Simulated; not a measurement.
# Gate voltage at the highest density: 1T-ZrS2 monolayer

A layer charged from two gates alike needs a voltage that grows with the carrier density; the slope is e over the total capacitance.

How it was computed: unnamed code, plane waves with PAW datasets (the program's set soft_2), PBE-D3(BJ); isolated slab, charged sheets 4 Å from the outer atoms behind model barriers, atoms held, Fermi-Dirac smearing of 0.02585 eV. The voltage is that of the gates (their mean) against the layer's Fermi level, from the uncharged case, which has a gap of 1.11 eV.

| run | added electrons (10¹³ per cm²) | gate voltage (V) |
| --- | --- | --- |
| run 1 | 1.00 | 0.83 |
| run 2 | 2.00 | 1.13 |
| run 3 | 4.00 | 1.72 |
| run 4 | 7.00 | 2.58 |
| run 5 | 11.00 | ? |

Q: Estimate the withheld value from the rows shown.

A least-squares line through the 4 rows shown has slope 0.2914 and intercept 0.5451; no row lies more than 0.01 V off it. The capacitance is 1.602/0.2914 = 5.50 µF/cm², against 4.43 µF/cm² for plates 4 Å apart in vacuum on both sides; it is the larger, as where the added charge has its centre outside the outer atoms (not examined here). The intercept is mostly the shift of the Fermi level from inside the gap to the band edge. At 11.00 it gives 0.2914 × 11.00 + 0.5451 = 3.75 V, beyond the rows fitted. Rounding and scatter of the rows alone allow about ±0.023 V there.

The run itself gives 3.72 V: a miss of −0.03 V, or 0.8 % of the value. The capacitance rises a little towards the highest density.

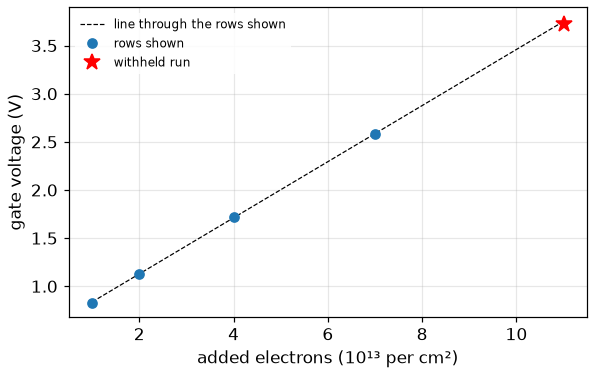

The fit and the withheld run.

**Limits.** The gates are model sheets, not atoms, and low densities sample few k-points.

Wall times in the study that this comes from, which may hold more runs than are used here (PBE-D3(BJ), ZrS2, 3 atoms, cutoff 420 eV), all on 4 threads of Intel Xeon Platinum 8488C (Sapphire Rapids), shared host:

| run | charge | k-mesh | wall time |
| --- | --- | --- | --- |
| cell relaxation | 0 | 12×12×1 | 12 s |
| SCF, bands and DOS | 0 | 48×48×1 | 37 s |
| SCF | -0.011526 | 48×48×1 | 42 s |
| SCF | -0.023052 | 48×48×1 | 44 s |
| SCF | -0.046104 | 48×48×1 | 43 s |
| SCF | -0.080682 | 48×48×1 | 42 s |
| SCF | -0.126786 | 48×48×1 | 43 s |
| SCF, bands and DOS | +0.023052 | 48×48×1 | 53 s |
| SCF, bands and DOS | +0.069156 | 48×48×1 | 46 s |
| relaxation of atoms | +0.069156 | 18×18×1 | 17 s |
| relaxation of atoms | +0.023052 | 18×18×1 | 18 s |
